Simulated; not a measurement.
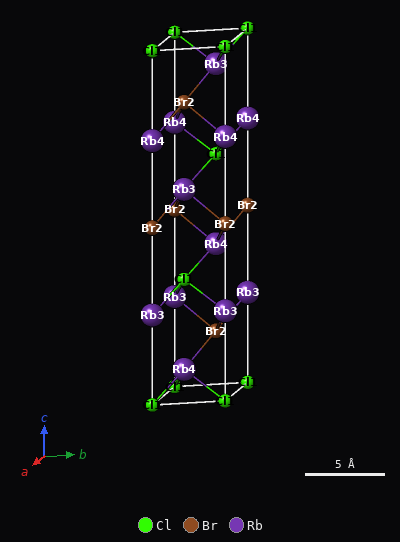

**Figure 1.** The structure (ball-and-stick view of the cell 3 times as large as that of the calculation, set on its symmetry axes, seen slightly off an axis; atoms are numbered from 1 in the order of the input). An atom can appear more than once, as a periodic image.

Single-point calculation of Rb$_{2}$BrCl

The run: single-point calculation of Rb$_{2}$BrCl (R-3m, 4 atoms in the cell). Method and program: DFT, HSE06, plane waves, PAW, no spin polarisation (unnamed code).

The structure was built on a prototype by a generator; it need not be a known phase. The geometry comes from this level: r2SCAN. Figures and captions count atoms from 1; the log counts them from 0 in places.

## The program's output
```
Warning: output.stress: scf.convergence.dr2_threshold = 1e-7 eV (the SCF's general default) is looser than the 4e-10 eV advised for a printed stress (1e-10 eV for each atom of the cell: 4). What an SCF threshold leaves in a stress goes as its square root, and in the free energy as the threshold itself, and one threshold admits the most on a small cell: of the crystals measured, under no hybrid functional and no lock of the moments, on runs that ended without the residual-converged pass, on stresses that held no estimate of that error, the worst erred by over 100 MPa in a component at 1e-7 eV an atom and by under 5 at 1e-10. Set scf.convergence.dr2_threshold to 4e-10 eV or tighter. The threshold is an SCF's pass mark: one that does not reach it within its budget of iterations ends unconverged, or closes short of it on a stop that the run arms, and scf.convergence.dr2_threshold's page says what that costs each kind of run
Warning: output.stress: scf.exx.energy_threshold = 1e-6 eV is looser than the 4e-8 eV advised for a stress under a hybrid functional (1e-8 eV for each atom of the cell: 4). Every SCF of the exchange loop can meet its threshold on dr2 while the loop round them stops early: no threshold on dr2 bounds what that leaves in the stress. Set scf.exx.energy_threshold to 4e-8 eV or tighter. The threshold is the loop's pass mark: a loop that does not reach it within its budget of cycles ends unconverged, and scf.exx.energy_threshold's page has the law
basis.fft_grid_basis auto: the FFT boxes are laid along the combinations [[1, -1, 0], [0, 1, 0], [0, -1, 1]] of the cell's own vectors, 4.781, 8.293 and 4.781 Å long. The dense box has 32×60×32 points. Along the cell's own vectors, as sized, it would have 60×60×60, 3.52 times as many. Of the 12 symmetry operations that the crystal satisfies within crystal.symmetry.tolerance (time reversal apart; of a slab, those that keep its plane) the dense box along the cell's own vectors carries 12, and the one as laid loses 8 of those. basis.fft_grid_basis: typed keeps the cell's own vectors: state it where this run's energies or levels are differenced outside the engine with another run's, or held beside a run that keeps those vectors. Those combinations have planes normal to reciprocal vector 3, as the cell's own vectors have. Each planar average written beside output.write_density, output.write_potential has a row for each plane of the box: 32. The volumetric files lie along those combinations, not along the cell's own vectors: a cube or XSF file states them, and fields.json those of NumPy files.
scf.n_extra_bands = 5 over 16 filled bands (N_el = 32.0): the run solves 21 bands
Engine: dft, aarch64-unknown-linux-gnu
Pseudopotentials: kind: paw
Pseudopotential: Cl, paw, valence charge 7, recommended cutoff 420 eV (normal), Cl.paw
Pseudopotential: Br, paw, valence charge 7, recommended cutoff 420 eV (normal), Br.paw
Pseudopotential: Rb, paw, valence charge 9, recommended cutoff 420 eV (normal), Rb.paw
Functional definition: HSE06
  parameter a = 0.25
  parameter omega = 0.11/bohr
  exchange = pbe_x - a*pbe_x_sr(omega) + a*exact_x_sr(omega)
  correlation = pbe_c
davidson cushion auto → on  (no smearing: the cushion is to keep the highest requested band from converging to the state above it; pin scf.eigensolver.cushion to override)
Crystal: 4 atoms, lattice volume = 154.805 Å³
Basis set: ecut = 420 eV, 2961 PW (Γ), FFT grids on a1−a2, a2, −a2+a3, exchange–correlation on 64×120×64 points (8 copies of the dense FFT grid, shifted against one another)
Bands: 21, of which v1, the nominal top of the filled ones, is band 16 counted from 1 (15 counted from 0)
Symmetry: 12 space group operations
Space group: R-3m (ITA 166), of the structure as read, at distance tolerance 5.4e-5 Å
k-points: 13 of 64
Non-local potential: Cl, projectors of the file, l = 0: 2, l = 1: 2, l = 2: 2
Non-local potential: Br, projectors of the file, l = 0: 2, l = 1: 2, l = 2: 2
Non-local potential: Rb, projectors of the file, l = 0: 3, l = 1: 2, l = 2: 2
PAW form: soft (Blöchl's): semilocal exchange-correlation on the pseudo side does not see the compensation charge
PAW frozen core: Cl, regenerated for the run's functional, and the local potential with it (the file was generated under x = pbe(κ = 0.804, μ = 0.2195149727645171), c = pbe(β = 0.06672455060314922))
PAW frozen core: Br, regenerated for the run's functional, and the local potential with it (the file was generated under x = pbe(κ = 0.804, μ = 0.2195149727645171), c = pbe(β = 0.06672455060314922))
PAW frozen core: Rb, regenerated for the run's functional, and the local potential with it (the file was generated under x = pbe(κ = 0.804, μ = 0.2195149727645171), c = pbe(β = 0.06672455060314922))
PAW one-centre angular grid: Cl, 110 points (default); XC on 64 Gauss nodes
PAW one-centre angular grid: Br, 110 points (default); XC on 64 Gauss nodes
PAW one-centre angular grid: Rb, 110 points (default); XC on 64 Gauss nodes
Initial density: superposition of atomic densities (neutral atoms: chi_scale 0, normalization atom), corrected by the library's trained network
Initial wavefunctions: pseudopotential atomic-orbital guess
Functional: x = pbe(κ = 0.804, μ = 0.2195149727645171), c = pbe(β = 0.06672455060314922), warm-up for x = pbe(κ = 0.804, μ = 0.2195149727645171) + 0.25 (exact − pbe) at short range (hse, ω = 0.20786987370883472 Å⁻¹), c = pbe(β = 0.06672455060314922); HSE06 as pw.x's `hse` composes it (authors' and Libxc's form: `xc: wpbeh`)
SCF iter   1: F=—  HF=-10404.808076 eV  |F-HF|=—  |Δ(HF+E_count)|=         —  Δρ=1.24e-3  dr2=3.74e-3  ethr=1.77e-3  ⟨swp⟩=12.7  Hψ=1416  notcnv=0
preconditioner: auto → none  [insulator: Δε(μ)=4.393 eV  Ē_g=12.793 eV  n_scr=28 (ndim 8)  ℏωp=15.8 eV  f_vac=0.092]
iter 2 solved again at ethr=4.60e-7 eV; its pass at ethr=1.17e-5 eV (dr2=1.47e-4 eV) is discarded
SCF iter   2: F=-10404.807728 eV  HF=-10404.807768 eV  |F-HF|=4.00e-5  |Δ(HF+E_count)|=   3.09e-4  Δρ=3.19e-4  dr2=1.50e-4  ethr=4.60e-7  ⟨swp⟩=4.1  Hψ=1694  notcnv=0  defer=13
SCF 1 stopped early in 2 iterations: F = -10404.807728 eV  dr2 = 1.50e-4
  greatest PAW one-centre occupation: 0.973 electrons in one spin orbital (limit 2), on the Rb atom at site 3 (counted from 0), in its partial waves of l = 0
Initial density: handed on by an earlier stage of this run
Initial wavefunctions: those handed on with the density
Functional: x = pbe(κ = 0.804, μ = 0.2195149727645171) + 0.25 (exact − pbe) at short range (hse, ω = 0.20786987370883472 Å⁻¹), c = pbe(β = 0.06672455060314922); HSE06 as pw.x's `hse` composes it (authors' and Libxc's form: `xc: wpbeh`)
Exchange kernel: α = 0.2500, screened, ω = 0.2079 Å⁻¹, Wigner–Seitz truncation, v(0) = 1044.5231 eV·Å³, q-mesh 4×4×4, nearest image of the exchange supercell L = 19.12 Å, pair-density grid 30×54×30, without the augmentation charges, whose exchange is taken in its separable form by FFT convolution over the k-point mesh (the finest that the files' search goes to), smooth part of the exact exchange by density-matrix convolution
Frozen-core exchange: fock
SCF iter   1: F=—  HF=-10412.577310 eV  |F-HF|=—  |Δ(HF+E_count)|=         —  Δρ=2.36e-3  dr2=8.02e-3  ethr=4.67e-6  ⟨swp⟩=7.8  Hψ=1378  notcnv=0
preconditioner: auto → none  [insulator: Δε(μ)=5.641 eV  Ē_g=14.446 eV  n_scr=28 (ndim 8)  ℏωp=15.8 eV  f_vac=0.091]
SCF iter   2: F=—  HF=-10412.574972 eV  |F-HF|=—  |Δ(HF+E_count)|=   2.34e-3  Δρ=1.08e-3  dr2=1.32e-3  ethr=4.67e-6  ⟨swp⟩=3.8  Hψ=793  notcnv=0
SCF iter   3: F=—  HF=-10412.578221 eV  |F-HF|=—  |Δ(HF+E_count)|=   3.25e-3  Δρ=3.82e-4  dr2=3.11e-4  ethr=3.16e-6  ⟨swp⟩=3.9  Hψ=803  notcnv=0
SCF iter   4: F=—  HF=-10412.578130 eV  |F-HF|=—  |Δ(HF+E_count)|=   9.04e-5  Δρ=3.65e-5  dr2=4.48e-6  ethr=9.34e-7  ⟨swp⟩=3.0  Hψ=729  notcnv=0
SCF iter   5: F=—  HF=-10412.578162 eV  |F-HF|=—  |Δ(HF+E_count)|=   3.15e-5  Δρ=2.61e-5  dr2=2.13e-6  ethr=5.79e-9  ⟨swp⟩=5.5  Hψ=1018  notcnv=0  defer=4
SCF iter   6: F=-10412.578161 eV  HF=-10412.578161 eV  |F-HF|=5.93e-8  |Δ(HF+E_count)|=   5.06e-7  Δρ=6.88e-6  dr2=8.92e-8  ethr=5.79e-9  ⟨swp⟩=3.1  Hψ=768  notcnv=0
SCF 2 converged in 6 iterations: F = -10412.578161 eV  dr2 = 8.92e-8
  Residual-converged pass: ⟨swp⟩=3.3  Hψ=758  notcnv=0  max |occ|·‖R‖ = 6.4e-6 eV (tolerance 6.7e-6 eV)  dr2=8.89e-8  dr2_onsite=2.10e-9  max |Δocc| = 0.0e0
hybrid outer 1: dexx = +4.023e-3 eV, tail = 8.28e-6 eV
Exchange kernel: α = 0.2500, screened, ω = 0.2079 Å⁻¹, Wigner–Seitz truncation, v(0) = 1044.5231 eV·Å³, q-mesh 4×4×4, nearest image of the exchange supercell L = 19.12 Å, pair-density grid 30×54×30, without the augmentation charges, whose exchange is taken in its separable form by FFT convolution over the k-point mesh (the finest that the files' search goes to), smooth part of the exact exchange by density-matrix convolution
Frozen-core exchange: fock
SCF iter   1: F=—  HF=-10412.578398 eV  |F-HF|=—  |Δ(HF+E_count)|=         —  Δρ=1.51e-5  dr2=1.45e-7  ethr=1.29e-7  ⟨swp⟩=3.8  Hψ=690  notcnv=0
preconditioner: auto → none  [insulator: Δε(μ)=5.614 eV  Ē_g=14.450 eV  n_scr=28 (ndim 8)  ℏωp=15.8 eV  f_vac=0.100]
SCF iter   2: F=—  HF=-10412.578398 eV  |F-HF|=—  |Δ(HF+E_count)|=   1.66e-8  Δρ=7.69e-6  dr2=3.12e-8  ethr=3.55e-10  ⟨swp⟩=4.8  Hψ=917  notcnv=0  defer=5
SCF iter   3: F=—  HF=-10412.578398 eV  |F-HF|=—  |Δ(HF+E_count)|=   3.21e-8  Δρ=2.38e-6  dr2=1.26e-8  ethr=8.99e-11  ⟨swp⟩=5.0  Hψ=811  notcnv=0  defer=11
SCF iter   4: F=-10412.578398 eV  HF=-10412.578398 eV  |F-HF|=1.03e-9  |Δ(HF+E_count)|=   4.35e-9  Δρ=7.70e-7  dr2=1.29e-9  ethr=3.83e-11  ⟨swp⟩=3.9  Hψ=754  notcnv=0  defer=3
SCF 3 converged in 4 iterations: F = -10412.578398 eV  dr2 = 1.29e-9
  Residual-converged pass: ⟨swp⟩=3.9  Hψ=777  notcnv=0  max |occ|·‖R‖ = 6.2e-7 eV (tolerance 6.3e-7 eV)  dr2=1.31e-9  dr2_onsite=3.91e-11  max |Δocc| = 0.0e0
```

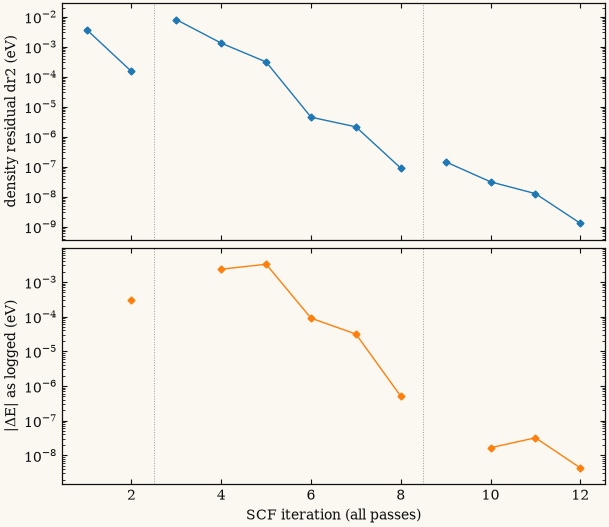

**Figure 2.** Convergence of the self-consistent field: density residual dr2 and size of the energy change against the SCF iteration. The run starts with a semilocal functional; after that each stretch between dotted lines is one SCF of the hybrid functional between two exact rebuilds of the exchange operator by the outer loop. Early passes are stopped at a loose threshold. The passes take 2, 6 and 4 iterations.

```
hybrid outer 2: dexx = +1.286e-7 eV, tail = 5.75e-9 eV, Δε = 6.45e-4 eV (about 1.48e-5 eV left of the loop's levels), ΔF = 5.80e-4 eV/Å (tail 1.96e-4)
NSCF: frozen V_eff on 8 k-points
hybrid SCF converged: 2 outer / 10 inner (+2 warm-up), last move |dexx| = 1.29e-7 eV, tail = 5.75e-9 eV
Stability not checked: this state was not tested for a lower state beside it, because the functional holds exact exchange (a hybrid, or Hartree-Fock), whose exchange loop this test does not read (fock_operator; see scf.lower_state_search)
Free energy (F): -10412.578398 eV
Frozen-core exchange: fock
Harris-Foulkes:  -10412.578398 eV  (|F-HF|=1.03e-9)
Internal energy: -10412.578398 eV  (E = F + TS)
E sigma→0 (E₀):  -10412.578398 eV
Fermi energy:    0.276742 eV
--- Per-component energies (eV) ---
  E_band       = -264.047771
  E_kinetic    = 681.925021
  E_local      = -1628.944438  (includes V_loc(G=0)·N_el)
  E_nonlocal   = 443.217365
  E_hartree    = 435.856171
  E_xc         = -505.988021
  E_vxc        = -401.475500  (∫ρ·V_xc dr)
  E_exx        = -68.676524  (= α·E_x^exact, valence–valence)
  E_paw        = -8209.756299  (= ΣΔE_a)
  E_vpaw       = -93.129835  (= ΣTr[D̂ρ^β])
  E_aug_tail   = 0.000088  (compensation charges beyond the density's cutoff)
  E_ewald      = -1558.999188
  E_core_change = -1.212573  (= ΣΔE_core)
  E_smearing   = -0.000000  (= −TS)
  E_closure    = -0.000001  (closes the sum)
  Σ components = -10412.578398   (vs F -10412.578398, Δ=0.00e0)
--- Forces (eV/Å), atoms counted from 1 ---
  atom   1  Cl     0.00000000    -0.00000000     0.00000000
  atom   2  Br     0.00000000     0.00000000    -0.00000000
  atom   3  Rb     0.00000000     0.00000000    -0.00898117
  atom   4  Rb     0.00000000    -0.00000000     0.00898117
  max |Σ_I F_I| component: 5.26e-31 eV/Å
--- Stress (GPa, compression-positive) ---
        0.325284       0.000000       0.000000
        0.000000       0.325284      -0.000000
        0.000000      -0.000000       0.328365
  P = ⅓ Tr σ = 0.3263 GPa (3.263 kbar)
--- Band table (eV; the first three rows and the last of 13) ---
  k-point 0: bands = ["-25.8083", "-25.7954", "-13.3610", "-12.8399", "-8.7073", "-8.7073", "-8.7003", "-8.7003", "-8.7000", "-8.6603", "-0.9160", "-0.4857", "-0.4857", "0.1062", "0.2767", "0.2767", "5.8908", "8.4214", "9.0087", "9.0087", "9.0756"]
  k-point 1: bands = ["-25.8024", "-25.7934", "-13.3528", "-12.8201", "-8.8215", "-8.7330", "-8.7187", "-8.7167", "-8.7018", "-8.6736", "-0.7161", "-0.6102", "-0.4823", "-0.0596", "0.0186", "0.1990", "6.9931", "8.3338", "8.5193", "9.1199", "9.8644"]
  k-point 2: bands = ["-25.7947", "-25.7933", "-13.3454", "-12.7993", "-8.8244", "-8.7832", "-8.7565", "-8.7393", "-8.7351", "-8.7173", "-0.7639", "-0.5039", "-0.4835", "-0.3334", "-0.0246", "0.1294", "8.0117", "8.0873", "8.6555", "9.1299", "10.6985"]
  k-point 12: bands = ["-25.8041", "-25.7995", "-13.3602", "-12.8410", "-8.7070", "-8.7068", "-8.7068", "-8.7009", "-8.7009", "-8.6528", "-0.6774", "-0.4517", "-0.4517", "-0.2262", "0.2318", "0.2318", "7.1165", "7.1999", "8.5156", "9.0186", "9.7213"]
```

## File rho_z.tsv
```
# z_ang	rho[e/angstrom^3]
# format = dft-planar-average/11
# lattice	2.390442302	1.380122507	7.820542048
# lattice	-2.390442302	1.380122507	7.820542048
# lattice	0.000000000	-2.760245014	7.820542048
# sites	4
# site	17	2.390442302	1.380122507	7.820542048
# site	35	0.000000000	0.000000000	11.730813072
# site	37	0.000000000	0.000000000	5.958941201
# site	37	0.000000000	0.000000000	17.502684944
0.000000	1.772161e-1
0.259168	1.825991e-1
0.518335	1.958681e-1
0.777503	2.103570e-1
1.036670	2.198848e-1
1.295838	2.222865e-1
1.555005	2.196749e-1
1.814173	2.160898e-1
2.073340	2.154014e-1
2.332508	2.192160e-1
2.591675	2.249015e-1
2.850843	2.266647e-1
3.110010	2.197756e-1
3.369178	2.044791e-1
3.628345	1.862113e-1
3.887513	1.720049e-1
4.146680	1.667427e-1
4.405848	1.720049e-1
4.665015	1.862113e-1
4.924183	2.044791e-1
5.183350	2.197756e-1
5.442518	2.266647e-1
5.701685	2.249015e-1
5.960853	2.192160e-1
6.220020	2.154014e-1
6.479188	2.160898e-1
6.738356	2.196749e-1
6.997523	2.222865e-1
7.256691	2.198848e-1
7.515858	2.103570e-1
7.775026	1.958681e-1
8.034193	1.825991e-1
```

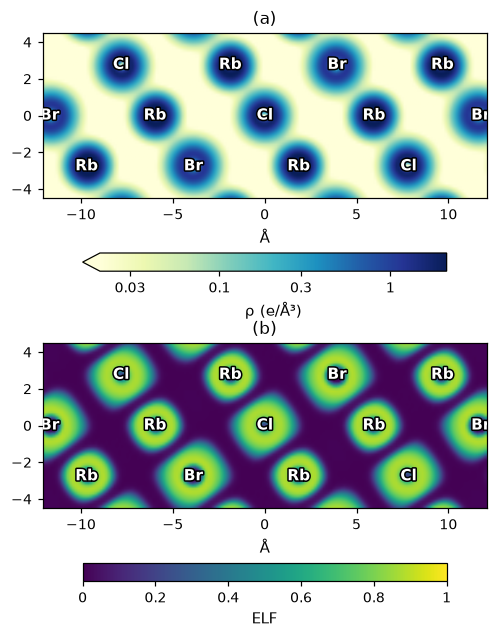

**Figure 3.** (a) valence charge density (pseudo); (b) ELF on the (110) plane of the conventional cell. Rb–Cl (3.33 Å): ρ at the midpoint is about 0.08 e/Å³; the ELF is about 0.05 at the midpoint (a closed-shell, largely ionic contact). Away from the nuclei the density in this plane falls to 0.003 e/Å³ at its lowest. The strong features right at Rb lie inside the PAW spheres (semicore, d or f shells) and say nothing about bonding. In a PAW calculation such maps are meaningful between the atoms, not at the nuclei.

The run was set up as follows.

## Input
```yaml
crystal:
  lattice:
    - [2.3904423025, 1.3801225068, 7.8205420482]
    - [-2.3904423025, 1.3801225068, 7.8205420482]
    - [0.0, -2.7602450136, 7.8205420482]
  atoms:
    - { symbol: Cl, position: [1.0, 0.0, 0.0] }
    - { symbol: Br, position: [0.5, 0.5, 0.5] }
    - { symbol: Rb, position: [0.2539867085, 0.2539867085, 0.2539867085] }
    - { symbol: Rb, position: [0.7460132915, 0.7460132915, 0.7460132915] }
kpoints:
  mp_grid: { grid: [4, 4, 4] }
  band_path:
    path:
      - [0.0, 0.0, 0.0]
      - [0.5, 0.5, 0.5]
      - [0.8125712798, 0.1874287202, 0.5]
      - [0.5, -0.1874287202, 0.1874287202]
      - [0.5, 0.0, 0.0]
      - [0.3437143601, -0.3437143601, 0.0]
      - [0.6562856399, 0.0, 0.3437143601]
      - [0.5, 0.0, 0.5]
    npoints: 1
hamiltonian:
  xc: hse06
scf:
  occupations: { method: fixed }
  n_extra_bands: 5
output:
  forces: true
  stress: true
  eigenvalues: true
  write_density: true
  write_potential: true
  elf: true
  volumetric_format: npy
```

Launched with:
```bash
dft run input.yaml --threads 4 --pin off --max-ram 3686MiB --backend cpu --events-out ev --progress --plain --runs-dir out
```

## Key numbers

| quantity | value |
| --- | --- |
| outcome | converged |
| space group (tolerance 0.01 Å) | R-3m (166) |
| electrons treated | 32 |
| free energy | −10412.5784 eV |
| Fermi energy | 0.277 eV |
| gap on the k-point mesh | 5.61 eV |
| pressure | 0.33 GPa |
| largest force (length of the vector) | 0.009 eV/Å |
| hardware | 4 threads of Arm Neoverse V1, 24 GiB of memory available, shared host |
| wall time | 76 s (CPU time 4.7 min) |
| peak memory | 2.4 GiB |

## Notes

The program warns: the exchange loop's threshold is looser than advised for the stress; the SCF threshold is looser than advised for the printed stress.
